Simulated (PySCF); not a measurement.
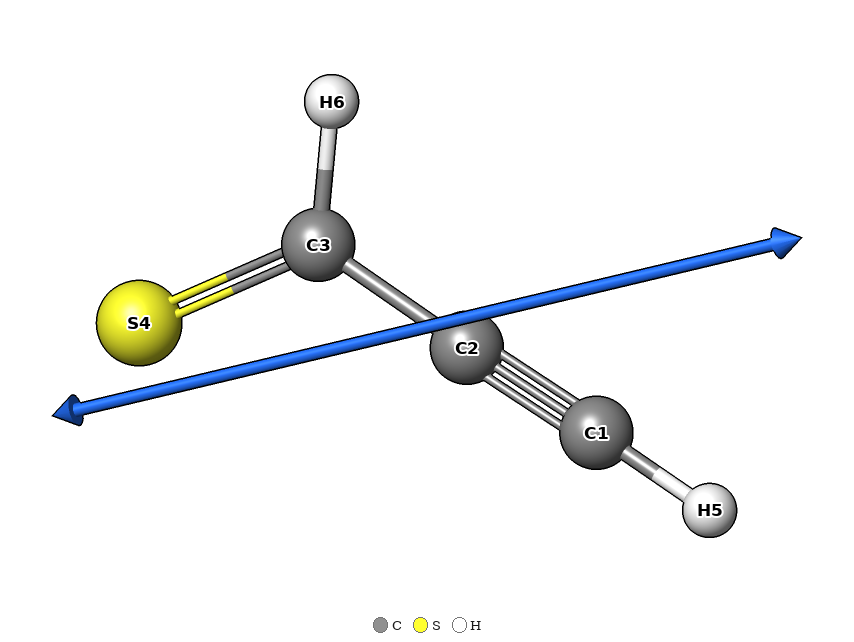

The double arrow shows the direction of the transition dipole to excited singlet state 7 (its length means nothing). The computed structure is the end point of a PBE0-D3(BJ)/def2-SVP optimisation. No frequency run is at hand to confirm it as a minimum. Method: TDDFT CAM-B3LYP/def2-SVPD, vertical, gas phase, core orbitals frozen in the response (PySCF 2.14.0).

### How is the transition polarised?

In the molecular plane, nearly parallel to the C3–S4 bond.

### Give its energy, strength and character.

6.75 eV (184 nm), oscillator strength 0.097, mainly HOMO−3 → LUMO (weight 0.77); transition dipole 1.95 D.

Time and hardware: the TDDFT CAM-B3LYP/def2-SVPD run behind this took 29 s of wall time on one thread of Intel Xeon Platinum 8259CL. Shared host.
